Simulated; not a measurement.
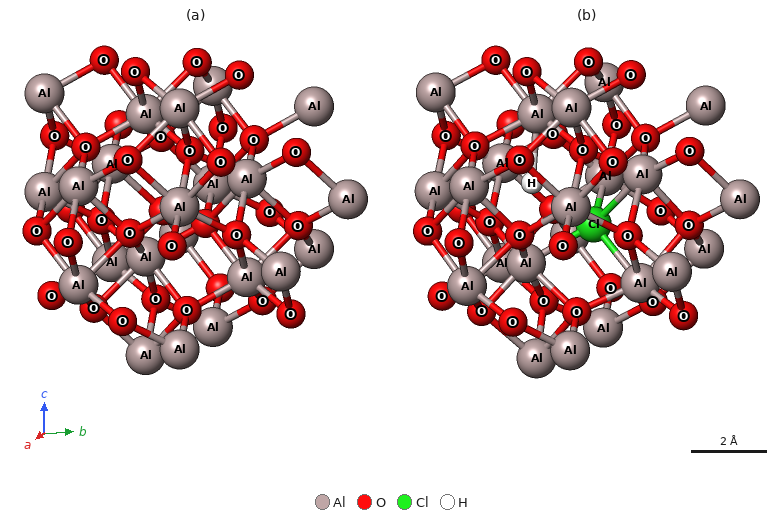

Left: perfect Al$_{2}$O$_{3}$. Right: the same region with a pair of point defects, after relaxing the atoms in a supercell of 120 sites. Style: ball-and-stick. Shown: the atoms within 4.8 Å of one point, slightly off an axis.

The calculation used DFT, PBEsol, PAW, plane waves. (plane-wave cutoff 420 eV; k-point mesh 1 × 1 × 1; mesh shifted by (0.25, 0.25, 0.25); collinear spin) Fermi-Dirac smearing of 0.01 eV. A uniform background neutralises the charged cell. The axes drawn are those of the host's conventional cell.

> Which defect is it?

An oxygen atom is replaced by chlorine and an extra hydrogen atom is put between the host's atoms (an interstitial), the two sites 1.9 Å apart.

The charge state of the cell is +1.

> How does the lattice respond?

In the host the O atom has 4 Al at 1.86 to 1.98 Å; the Cl atom ends with 1 H at 2.11 Å, 4 Al at 2.14 to 2.28 Å. The H atom starts with 2 Al at 1.92 to 1.93 Å, 6 O at 1.93 to 2.04 Å around its place and ends with 2 Al at 1.87 to 2.16 Å, 5 O at 1.92 to 2.10 Å, 1 Cl at 2.11 Å. Of the host's atoms, an aluminium atom moves furthest from its site, by 0.37 Å. The Cl atom itself moves 0.16 Å from where it was put. The H atom itself moves 0.23 Å from where it was put. The cell's net moment is 1.00 μB.

Limits of the set-up: the cell is charged, on a uniform background, and energies carry no finite-size correction.

The PBEsol relaxation behind this (121 atoms in its input) took 9.5 s of wall time on one NVIDIA GB200 GPU, with 8 threads of Arm Neoverse V2. Launch command: `dft run in.yaml --threads 8 --pin off --max-ram 118750MiB --runs-dir r --events-out ev --progress --plain --backend cuda --devices 0, --max-vram 170GiB`. The machine was shared, and the program was a development build.
